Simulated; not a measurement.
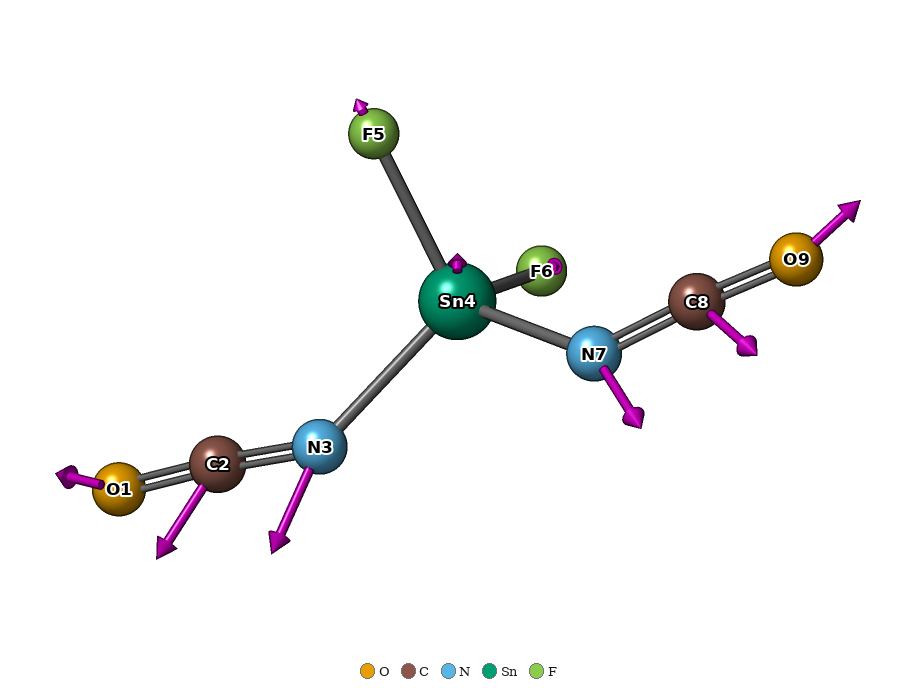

The arrows show one normal mode. Harmonic vibrations computed with RKS PBE0-D4/def2-TZVP, core potentials on Sn at a stationary point of the same level.

> What kind of motion is it?

Mostly in-phase stretching of 2 Sn–N bonds.

> At what wavenumber does it lie?

485 cm⁻¹; it is mode 10 of 21 counted from the lowest.

Run time: a run of the PBE0-D4/def2-TZVP vibrational analysis behind this (9 atoms in its input) needed 3.1 min of wall time on 8 threads of Arm Neoverse V2. The host was shared, and the program was a development build.
